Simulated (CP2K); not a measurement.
# C3H7B (SMILES C=CBC) at PBE/TZV2P-MOLOPT-PBE-GTH (core potential)

Aim: the energy change on altering one bond length of C3H7B at PBE/TZV2P-MOLOPT-PBE-GTH (core potential), from 2 runs. 

The results are computed with CP2K 2026.2.

## Step 1: Starting point

The species is C3H7B (11 atoms), meant as a singlet with charge 0. As SMILES, `C=CBC`. Geometry: relaxed at PBE0-D4/def2-TZVP. This is one conformer, not always the lowest.

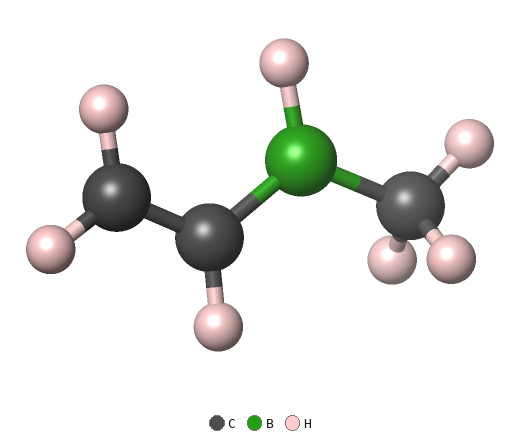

The structure, seen from a chosen angle (carbon dark grey, boron green, hydrogen pink).

## Step 2: The energy at PBE/TZV2P-MOLOPT-PBE-GTH (core potential)

qs.inp reads:

```
&GLOBAL
   PROJECT qs
   RUN_TYPE ENERGY
   PRINT_LEVEL MEDIUM
&END

&FORCE_EVAL
   METHOD Quickstep
   &DFT
      BASIS_SET_FILE_NAME BASIS_MOLOPT_UZH
      POTENTIAL_FILE_NAME POTENTIAL_UZH
      CHARGE 0
      MULTIPLICITY 1
      &QS
         METHOD GPW
         EPS_DEFAULT 1.0E-10
      &END
      &MGRID
         CUTOFF 400
         REL_CUTOFF 50
         NGRIDS 4
      &END
      &POISSON
         PERIODIC NONE
         POISSON_SOLVER MULTIPOLE
      &END
      &SCF
         SCF_GUESS ATOMIC
         EPS_SCF 1.0E-06
         MAX_SCF 30
         &OT ON
            MINIMIZER DIIS
            PRECONDITIONER FULL_ALL
         &END
         &OUTER_SCF
            EPS_SCF 1.0E-06
            MAX_SCF 8
         &END
      &END
      &XC
         &XC_FUNCTIONAL PBE
         &END
      &END
      &PRINT
         &MOMENTS
            PERIODIC F
            REFERENCE COM
            MAX_MOMENT 1
         &END
         &MO_CUBES
            NLUMO 1
            NHOMO -1
            WRITE_CUBE F
         &END
         &HIRSHFELD OFF
         &END
      &END
   &END
   &SUBSYS
      &CELL
         ABC [angstrom] 12.5 9.6 10.6
         PERIODIC NONE
      &END
      &COORD
         C      4.565600     5.382850     6.344400
         C      5.434000     4.861350     5.471900
         B      6.933600     5.225650     5.522900
         C      7.963800     4.617150     4.521300
         H      3.505100     5.144450     6.339100
         H      4.901000     6.078750     7.108600
         H      5.045700     4.167250     4.725800
         H      7.271300     6.003650     6.376100
         H      7.656700     4.841750     3.491400
         H      8.994900     4.945350     4.652100
         H      7.938500     3.521250     4.584100
      &END
      &KIND C
         BASIS_SET TZV2P-MOLOPT-PBE-GTH-q4
         POTENTIAL GTH-PBE-q4
      &END
      &KIND B
         BASIS_SET TZV2P-MOLOPT-PBE-GTH-q3
         POTENTIAL GTH-PBE-q3
      &END
      &KIND H
         BASIS_SET TZV2P-MOLOPT-PBE-GTH-q1
         POTENTIAL GTH-PBE-q1
      &END
   &END
&END
```

On the command line:

```console
$ OMP_NUM_THREADS=1 cp2k.psmp -i qs.inp > qs.out 2>&1
```

What it wrote:

```text
CP2K| version string:                                       CP2K version 2026.2
[...]
 GLOBAL| Method name                                                        CP2K
[...]
 GLOBAL| Run type                                                         ENERGY
[...]
 DFT| Spin restricted Kohn-Sham (RKS) calculation                            RKS
 DFT| Multiplicity                                                             1
[...]
 DFT| Charge                                                                   0
[...]
 FUNCTIONAL| PBE:
 QS| Method:                                                                 GPW
[...]
 QS| Density cutoff [a.u.]:                                                200.0
[...]
 QS| Relative density cutoff [a.u.]:                                        25.0
[...]
                             - Atoms:                                         11
[...]
                             - Spherical basis functions:                    214
[...]
 Number of electrons:                                                         22
[...]
     1 OT DIIS     0.15E+00    1.8     0.11547610       -21.3794390301 -2.14E+01
[...]
     2 OT DIIS     0.15E+00    2.1     0.00000087       -24.0168710385 -1.05E-09
  *** SCF run converged in     2 steps ***
[...]
  Overlap energy of the core charge distribution:               0.00000445394866
  Self energy of the core charge distribution:                -55.89367460558812
  Core Hamiltonian energy:                                     18.00265867595167
  Hartree energy:                                              22.63492028016885
  Exchange-correlation energy:                                 -8.76077984300231
  Total energy:                                               -24.01687103852125
[...]
                     Mulliken Population Analysis
 #  Atom  Element  Kind  Atomic population                           Net charge
       1     C        1          3.935500                              0.064500
       2     C        1          3.890651                              0.109349
       3     B        2          2.797499                              0.202501
       4     C        1          3.957721                              0.042279
       5     H        3          1.035195                             -0.035195
       6     H        3          1.065748                             -0.065748
       7     H        3          1.136602                             -0.136602
       8     H        3          1.047129                             -0.047129
       9     H        3          1.044294                             -0.044294
      10     H        3          1.045252                             -0.045252
      11     H        3          1.044409                             -0.044409
 # Total charge                             22.000000                  0.000000
[...]
  Dipole moment [Debye]
    X= -0.6865209E+00 Y= -0.3406914E+00 Z= -0.2213529E+00  Total=      0.7977335
[...]
 WARNING : did not converge in ot_eigensolver
 number of iterations          299  exceeded maximum
 current gradient / target gradient   2.6683878465240785E-005  /    1.0000000000000001E-005
[...]
 HOMO - LUMO gap [eV] :    4.609628
 ENERGY| Total FORCE_EVAL ( QS ) energy [hartree]            -24.016871038521252
[...]
```

It took 67 s on 1 thread of Arm Neoverse V1, shared host; peak memory 0.97 GiB.

## Step 3: The distorted shape, same level

job.inp reads:

```
&GLOBAL
   PROJECT job
   RUN_TYPE ENERGY
   PRINT_LEVEL MEDIUM
&END GLOBAL

&FORCE_EVAL
   METHOD QS
   &DFT
      BASIS_SET_FILE_NAME BASIS_MOLOPT_UZH
      POTENTIAL_FILE_NAME POTENTIAL_UZH
      &QS
         METHOD GPW
         EPS_DEFAULT 1.0E-10
      &END QS
      &MGRID
         CUTOFF 400
         REL_CUTOFF 50
         NGRIDS 4
      &END MGRID
      &POISSON
         PERIODIC NONE
         POISSON_SOLVER MULTIPOLE
      &END POISSON
      &SCF
         SCF_GUESS ATOMIC
         EPS_SCF 1.0E-06
         MAX_SCF 100
         ADDED_MOS 5
         &DIAGONALIZATION
            ALGORITHM STANDARD
         &END DIAGONALIZATION
         &MIXING
            METHOD BROYDEN_MIXING
            ALPHA 0.3
            NBUFFER 8
         &END MIXING
      &END SCF
      &XC
         &XC_FUNCTIONAL PBE
         &END XC_FUNCTIONAL
      &END XC
      &PRINT
         &MOMENTS
            PERIODIC F
            REFERENCE COM
            MAX_MOMENT 1
         &END MOMENTS
         &MO ON
            ENERGIES T
            OCCUPATION_NUMBERS T
            NDIGITS 6
            &EACH
               QS_SCF 0
            &END EACH
            ADD_LAST NUMERIC
         &END MO
         &HIRSHFELD OFF
         &END HIRSHFELD
      &END PRINT
   &END DFT
   &SUBSYS
      &CELL
         ABC 12.5 9.6 10.8
         PERIODIC NONE
      &END CELL
      &COORD
         C      4.565600     5.382850     6.521634
         C      5.434000     4.861350     5.649134
         B      6.933600     5.225650     5.700134
         C      7.963800     4.617150     4.698534
         H      3.505100     5.144450     6.516334
         H      4.901000     6.078750     7.285834
         H      5.045700     4.167250     4.903034
         H      7.271300     6.003650     6.553334
         H      7.610640     4.875436     3.514167
         H      8.994900     4.945350     4.829334
         H      7.938500     3.521250     4.761334
      &END COORD
      &KIND C
         BASIS_SET TZV2P-MOLOPT-PBE-GTH-q4
         POTENTIAL GTH-PBE-q4
      &END KIND
      &KIND B
         BASIS_SET TZV2P-MOLOPT-PBE-GTH-q3
         POTENTIAL GTH-PBE-q3
      &END KIND
      &KIND H
         BASIS_SET TZV2P-MOLOPT-PBE-GTH-q1
         POTENTIAL GTH-PBE-q1
      &END KIND
   &END SUBSYS
&END FORCE_EVAL
```

On the command line:

```console
$ OMP_NUM_THREADS=1 cp2k.psmp job.inp > job.out
```

What it wrote:

```text
CP2K| version string:                                       CP2K version 2026.2
[...]
 GLOBAL| Method name                                                        CP2K
[...]
 GLOBAL| Run type                                                         ENERGY
[...]
 DFT| Spin restricted Kohn-Sham (RKS) calculation                            RKS
 DFT| Multiplicity                                                             1
[...]
 DFT| Charge                                                                   0
[...]
 FUNCTIONAL| PBE:
 QS| Method:                                                                 GPW
[...]
 QS| Density cutoff [a.u.]:                                                200.0
[...]
 QS| Relative density cutoff [a.u.]:                                        25.0
[...]
                             - Atoms:                                         11
[...]
                             - Spherical basis functions:                    214
[...]
 Number of electrons:                                                         22
[...]
     1 NoMix/Diag. 0.30E+00    1.9     1.06522027       -23.2914658143 -2.33E+01
[...]
    26 Broy./Diag. 0.30E+00    2.6     0.00000090       -24.0064087336 -4.19E-07
  *** SCF run converged in    26 steps ***
[...]
  Overlap energy of the core charge distribution:               0.00000419658513
  Self energy of the core charge distribution:                -55.89367460558812
  Core Hamiltonian energy:                                     17.86382798065470
  Hartree energy:                                              22.73491815720876
  Exchange-correlation energy:                                 -8.71148446241490
  Total energy:                                               -24.00640873355444
[...]
                     Mulliken Population Analysis
 #  Atom  Element  Kind  Atomic population                           Net charge
       1     C        1          3.936744                              0.063256
       2     C        1          3.890802                              0.109198
       3     B        2          2.815568                              0.184432
       4     C        1          3.938801                              0.061199
       5     H        3          1.035044                             -0.035044
       6     H        3          1.065955                             -0.065955
       7     H        3          1.134150                             -0.134150
       8     H        3          1.046053                             -0.046053
       9     H        3          1.054379                             -0.054379
      10     H        3          1.042196                             -0.042196
      11     H        3          1.040308                             -0.040308
 # Total charge                             22.000000                 -0.000000
[...]
  Dipole moment [Debye]
    X= -0.6425935E+00 Y= -0.3616805E+00 Z= -0.1521684E+00  Total=      0.7529239
 ENERGY| Total FORCE_EVAL ( QS ) energy [hartree]            -24.006408733554437
[...]
```

Wall time 68 s (1 thread of Arm Neoverse V1, shared host); peak memory 1.8 GiB.

## Step 4: What came out

At PBE/TZV2P-MOLOPT-PBE-GTH (core potential):

| quantity | value |
| --- | --- |
| first shape: total energy | -24.01687 Eh |
| first shape: dipole moment | 0.80 D |
| first shape: HOMO energy | -7.12 eV |
| first shape: LUMO energy | -2.51 eV |
| first shape: HOMO–LUMO gap | 4.61 eV |
| distorted shape: total energy | -24.00641 Eh |
| distorted shape: dipole moment | 0.75 D |
| distorted shape: HOMO energy | -7.10 eV |
| distorted shape: LUMO energy | -2.52 eV |
| distorted shape: HOMO–LUMO gap | 4.57 eV |
| energy change with the C4–H9 bond stretched from 1.098 to 1.263 Å | 0.285 eV |

With the C4–H9 bond stretched from 1.098 to 1.263 Å the energy rises by 0.28 eV (27.5 kJ/mol). The first shape isn't relaxed at this level, so the change isn't measured from a minimum.
